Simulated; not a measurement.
# Structure: 2H-WS₂ bilayer, 3R (AB)

2H-WS₂ bilayer, 3R (AB); a = 3.018 Å in the plane. The picture shows the structure after relaxing cell and atoms with RPBE with D3(BJ) dispersion.

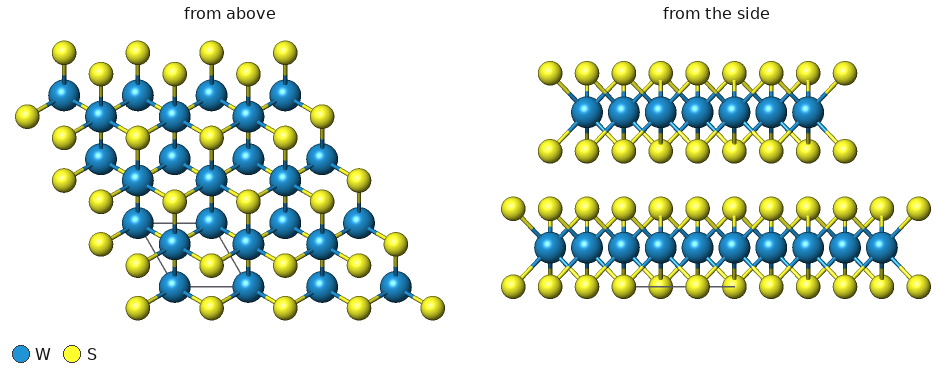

Two layers lie on one another. The gap between them, from the highest nuclei of one to the lowest of the next, measures 2.36 Å, and no bonds cross it. The closest atoms on its two sides are 2.93 Å apart. Each W has six S neighbours, 2.36–2.37 Å away, at the corners of a trigonal prism. Seen from above, the lower neighbours of W hide right under the upper ones, as in any trigonal prism that stands upright.

Measured cost: 83 s on 4 threads of Arm Neoverse V1, shared host (cell relaxation, RPBE-D3(BJ), WS2, 6 atoms, k-mesh 12×12×1, cutoff 420 eV).
